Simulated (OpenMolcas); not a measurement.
Multiconfigurational calculation: Cm⁴⁺ complex (part 2 of 2)

The same run, continued: Cm⁴⁺ with 6 ligands (Cl; trigonal prism, 2.47 Å), neutralised by 6 outer point charges of +0.33 e, whose field is part of the energies. Method: state-averaged CASSCF, active space 6 electrons in the shell 5f, basis ANO-RCC-VTZP on the metal and ANO-RCC-VDZP on the ligands, DKH2 scalar Hamiltonian, spin-orbit coupling by RASSI with atomic mean-field integrals (OpenMolcas).

### Output (extracts), continued
```
--- RASSCF ---
Wave function specifications:
      -----------------------------

      Number of closed shell electrons         194
      Number of electrons in active shells       6
      Max number of holes in RAS1 space          0
      Max nr of electrons in RAS3 space          0
      Number of inactive orbitals               97
      Number of active orbitals                  7
      Number of secondary orbitals             124
      Spin quantum number                      0.0
      State symmetry                             1
Orbital specifications:
      -----------------------

      Symmetry species                           1
                                                 a
      Frozen orbitals                            0
      Inactive orbitals                         97
      Active orbitals                            7
      RAS1 orbitals                              0
      RAS2 orbitals                              7
      RAS3 orbitals                              0
      Secondary orbitals                       124
      Deleted orbitals                           0
      Number of basis functions                228
      Number of CSFs                           490
      Number of root(s) required               162
      Iter CI   SX   CI       RASSCF       Energy    max ROT     max BLB   max BLB  Level Ln srch  Step   QN
          iter iter root      energy       change     param      element    value   shift minimum  type update
 Nr of preliminary CI iterations:   1
        1   1    0    0-33957.31756676    0.00E+00   0.00E+00  104 125 1 -1.92E-02*  0.00   0.00    SX    NO
      Natural orbitals and occupation numbers for root  1
      sym 1:   0.961516   0.591621   0.952556   0.872647   0.894354   0.624341   1.102965
      Natural orbitals and occupation numbers for root  2
      sym 1:   0.871388   0.591564   0.961510   0.896150   0.952018   0.624402   1.102968
      Natural orbitals and occupation numbers for root  3
      sym 1:   1.151144   0.690169   0.900995   0.741190   0.690161   0.741189   1.085152
::    RASSCF root number  1 Total energy: -33957.34444205
::    RASSCF root number  2 Total energy: -33957.34444205
::    RASSCF root number  3 Total energy: -33957.34441199
::    RASSCF root number  4 Total energy: -33957.34440571
::    RASSCF root number  5 Total energy: -33957.34437065
::    RASSCF root number  6 Total energy: -33957.34437065
::    RASSCF root number  7 Total energy: -33957.34431154
::    RASSCF root number  8 Total energy: -33957.34431154
::    RASSCF root number  9 Total energy: -33957.34415210
::    RASSCF root number 10 Total energy: -33957.34415209
::    RASSCF root number 11 Total energy: -33957.34409397
::    RASSCF root number 12 Total energy: -33957.34405643
::    RASSCF root number 13 Total energy: -33957.34377225
::    RASSCF root number 14 Total energy: -33957.34364150
::    RASSCF root number 15 Total energy: -33957.34359491
::    RASSCF root number 16 Total energy: -33957.34286790
::    RASSCF root number 17 Total energy: -33957.34286790
::    RASSCF root number 18 Total energy: -33957.34180610
::    RASSCF root number 19 Total energy: -33957.34180610
::    RASSCF root number 20 Total energy: -33957.34094808
::    RASSCF root number 21 Total energy: -33957.34043505
::    RASSCF root number 22 Total energy: -33957.33977315
::    RASSCF root number 23 Total energy: -33957.33977315
::    RASSCF root number 24 Total energy: -33957.33932692
::    RASSCF root number 25 Total energy: -33957.33932692
::    RASSCF root number 26 Total energy: -33957.33927723
::    RASSCF root number 27 Total energy: -33957.33869533
::    RASSCF root number 28 Total energy: -33957.33869533
::    RASSCF root number 29 Total energy: -33957.33824364
::    RASSCF root number 30 Total energy: -33957.33824364
--- RASSI ---
SPIN-FREE ENERGIES:
  (Shifted by EMIN (a.u.) =     -33957.5401800391)

 SF State       Relative EMIN(au)   Rel lowest level(eV)    D:o, cm**(-1)

     1             0.0000000000        0.0000000000              0.0000
     2             0.0000000046        0.0000001265              0.0010
     3             0.0017703028        0.0481723940            388.5366
     4             0.0017703077        0.0481725271            388.5376
     5             0.0021588828        0.0587461940            473.8200
     6             0.0090039307        0.2450094357           1976.1344
     7             0.0101284739        0.2756098146           2222.9431
     8             0.0888863368        2.4187204439          19508.2960
     9             0.0909867830        2.4758764942          19969.2906
    10             0.0909867830        2.4758764942          19969.2906
    11             0.0916952728        2.4951554841          20124.7862
    12             0.0916952728        2.4951554841          20124.7862
    13             0.0969160515        2.6372201097          21270.6147
    14             0.0969160515        2.6372201097          21270.6147
    15             0.0986685993        2.6849093654          21655.2545
    16             0.0989736484        2.6932101749          21722.2050
    17             0.0989736494        2.6932102014          21722.2052
    18             0.0999631384        2.7201355691          21939.3729
    19             0.0999631418        2.7201356623          21939.3737
    20             0.1015333869        2.7628642082          22284.0027
    21             0.1015660092        2.7637519068          22291.1624
    22             0.1023341341        2.7846536499          22459.7464
    23             0.1023341341        2.7846536499          22459.7464
    24             0.1031106716        2.8057843119          22630.1766
    25             0.1031106716        2.8057843119          22630.1766
    26             0.1042062222        2.8355957610          22870.6222
    27             0.1042632880        2.8371486006          22883.1467
    28             0.1042632880        2.8371486006          22883.1467
    29             0.1043214783        2.8387320407          22895.9180
    30             0.1046174182        2.8467849748          22960.8693
    31             0.1046682934        2.8481693589          22972.0351
    32             0.1053077766        2.8655705837          23112.3854
    33             0.1053077773        2.8655706015          23112.3856
    34             0.1067478463        2.9047568764          23428.4442
    35             0.1067478470        2.9047568950          23428.4444
    36             0.1078294276        2.9341882041          23665.8239
    37             0.1093169390        2.9746654514          23992.2949
    38             0.1093169390        2.9746654514          23992.2949
    39             0.1184257479        3.2225287681          25991.4474
    40             0.1189016218        3.2354779550          26095.8896
Eigenvalues of complex Hamiltonian:
   -----------------------------------
  (Shifted by EMIN (a.u.) =     -33957.5401800391)

 SO State       Relative EMIN(au)   Rel lowest level(eV)    D:o, cm**(-1)

     1            -0.0660148006        0.0000000000              0.0000
     2            -0.0555767154        0.2840347682           2290.8949
     3            -0.0555767152        0.2840347748           2290.8950
     4            -0.0518478968        0.3855010928           3109.2760
     5            -0.0409230815        0.6827804601           5506.9958
     6            -0.0409230806        0.6827804853           5506.9960
     7            -0.0392351817        0.7287105534           5877.4470
     8            -0.0392351813        0.7287105654           5877.4471
     9            -0.0365204566        0.8025819877           6473.2603
    10            -0.0277389916        1.0415378230           8400.5691
    11            -0.0275243419        1.0473787392           8447.6792
    12            -0.0268704410        1.0651722897           8591.1939
    13            -0.0268704395        1.0651723307           8591.1942
    14            -0.0261050684        1.0859991400           8759.1738
    15            -0.0261050674        1.0859991661           8759.1740
    16            -0.0243375004        1.1340971144           9147.1101
    17            -0.0176645623        1.3156770113          10611.6507
    18            -0.0176645621        1.3156770171          10611.6508
    19            -0.0172333078        1.3274120444          10706.3002
    20            -0.0155543892        1.3730977453          11074.7802
    21            -0.0153997868        1.3773046924          11108.7115
    22            -0.0153997858        1.3773047190          11108.7117
    23            -0.0152660685        1.3809433520          11138.0593
    24            -0.0145377491        1.4007619325          11297.9069
    25            -0.0145377478        1.4007619685          11297.9072
    26            -0.0092811491        1.5438013055          12451.5973
    27            -0.0089192082        1.5536502181          12531.0341
    28            -0.0089192079        1.5536502268          12531.0342
    29            -0.0086247736        1.5616621921          12595.6550
    30            -0.0086247723        1.5616622282          12595.6553
    31            -0.0067345169        1.6130986981          13010.5184
    32            -0.0067345157        1.6130987309          13010.5187
    33            -0.0055887940        1.6442754049          13261.9755
    34            -0.0053816800        1.6499112636          13307.4318
    35            -0.0053816797        1.6499112739          13307.4319
    36            -0.0051643565        1.6558249396          13355.1288
    37            -0.0022353740        1.7355266136          13997.9662
    38            -0.0022311967        1.7356402830          13998.8830
    39            -0.0022311955        1.7356403156          13998.8832
    40            -0.0017342924        1.7491617372          14107.9408
    41            -0.0017342921        1.7491617472          14107.9409
Weights of the five most important spin-orbit-free states for each spin-orbit state.

 SO State  Total energy (au)           Spin-free states, spin, and weights
 -------------------------------------------------------------------------------------------------------
    1        -0.066015       5 3.0  0.1032    3 3.0  0.0963    4 3.0  0.0963    1 3.0  0.0870    2 3.0  0.0870
    2        -0.055577       3 3.0  0.2213    5 3.0  0.1678   12 2.0  0.1039    2 3.0  0.0987    1 3.0  0.0985
    3        -0.055577       4 3.0  0.2213    5 3.0  0.1678   11 2.0  0.1039    1 3.0  0.0987    2 3.0  0.0985
    4        -0.051848       6 3.0  0.1681    7 3.0  0.1595    1 3.0  0.1406    2 3.0  0.1406   10 2.0  0.1062
    5        -0.040923       5 3.0  0.2286    4 3.0  0.1878    3 3.0  0.1872    1 3.0  0.1829    8 2.0  0.0480
    6        -0.040923       5 3.0  0.2286    3 3.0  0.1878    4 3.0  0.1872    2 3.0  0.1829    8 2.0  0.0480
    7        -0.039235       1 3.0  0.2582    2 3.0  0.2562    3 3.0  0.1144    6 3.0  0.0707    7 3.0  0.0658
    8        -0.039235       2 3.0  0.2582    1 3.0  0.2562    4 3.0  0.1144    6 3.0  0.0707    7 3.0  0.0658
    9        -0.036520       6 3.0  0.2342    7 3.0  0.2206    5 3.0  0.1798    4 3.0  0.0814    3 3.0  0.0814
   10        -0.027739       1 3.0  0.1693    2 3.0  0.1693    5 3.0  0.1647    3 3.0  0.1605    4 3.0  0.1605
   11        -0.027524       5 3.0  0.1732    1 3.0  0.1669    2 3.0  0.1669    3 3.0  0.1645    4 3.0  0.1645
   12        -0.026870       1 3.0  0.2706    3 3.0  0.1974    4 3.0  0.1913    5 3.0  0.0987    6 3.0  0.0749
```

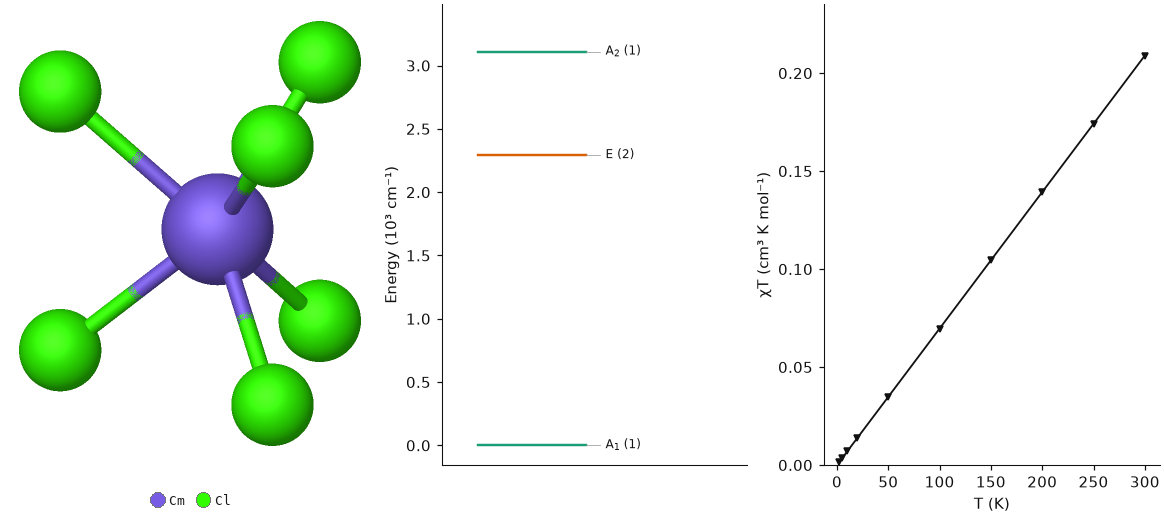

Fig. 2: Cm⁴⁺ (5f⁶) with 6 ligands, Cl⁻, at 2.47 Å (arrangement: trigonal prism, D3h), axial distortion 1.01, neutralised by outer point charges of +0.33 e, and its levels and susceptibility. Labels give the representation in O, Td, D4 or D3 as the site allows (double group for half-integer spin) where it could be assigned and, in brackets, the degeneracy; spin-free states, where drawn, share the zero of the spin-orbit levels. Powder susceptibility by Van Vleck's formula. The ground level is A₁, non-degenerate, 57 % from states of spin multiplicity 7 (of the 140 states of multiplicity 5, 87 enter the spin-orbit step), effective J = 0.10, with |mJ| = 0 the largest share (100 %). The next level lies at 2,290 cm⁻¹ (E). χT is close to 0 cm³ K mol⁻¹ at 2 K and 0.209 at 300 K, an effective moment of 1.29 μB. The active orbitals hold 97 to 99 % metal character (Löwdin), and the Mulliken charge of the metal is +1.61.

Outcome of the run: converged.

Cost: the OpenMolcas run behind this (7 atoms in its input) took 7.8 min of wall time on one thread of Arm Neoverse V2. The command was `OMP_NUM_THREADS=1 MOLCAS_MEM=2457 MOLCAS_PROJECT=a pymolcas a.inp > a.log`. The host was shared with other jobs.
